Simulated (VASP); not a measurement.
# SnSe₂: density of states

SnSe₂ in the trigonal space group P3̄m1; a = 3.806 Å and c = 5.868 Å. Computed with LDA in VASP (10 × 10 × 6 k-points). The cell was relaxed with LDA. Zero is the top of the valence band.

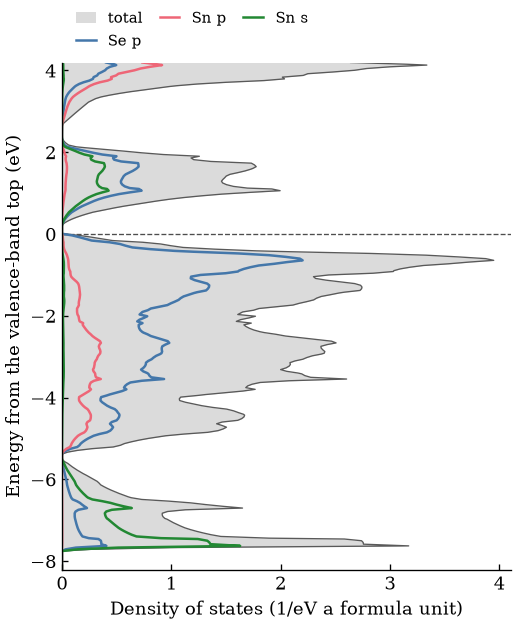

A gap of 0.18 eV parts the filled from the empty states on this mesh. From about −5.3 eV up to zero the filled states follow one another without a break and hold 10 electrons a formula unit; taken together they are mainly Se p (about 45 %). The next group, from −7.7 to −5.6 eV, holds 2 electrons: mainly Sn s (about 45 %). The run's other 14 electrons a formula unit lie deeper. In the first eV above the gap the states are a mix of Se p (35 %) and Sn s (20 %). Gaps from LDA tend to be too small. Shares are parts of the total, and like the curves by orbital they count only what lies inside spheres round the atoms. The run leaves out spin–orbit coupling, which for Sn splits and shifts bands noticeably.

The run (VASP, SCF and DOS, LDA, SnSe2, 3 atoms, k-mesh 10×10×6, cutoff 400 eV) took 60 s on 1 MPI rank of Intel Xeon Platinum 8375C at 2.90GHz (Ice Lake), shared host.
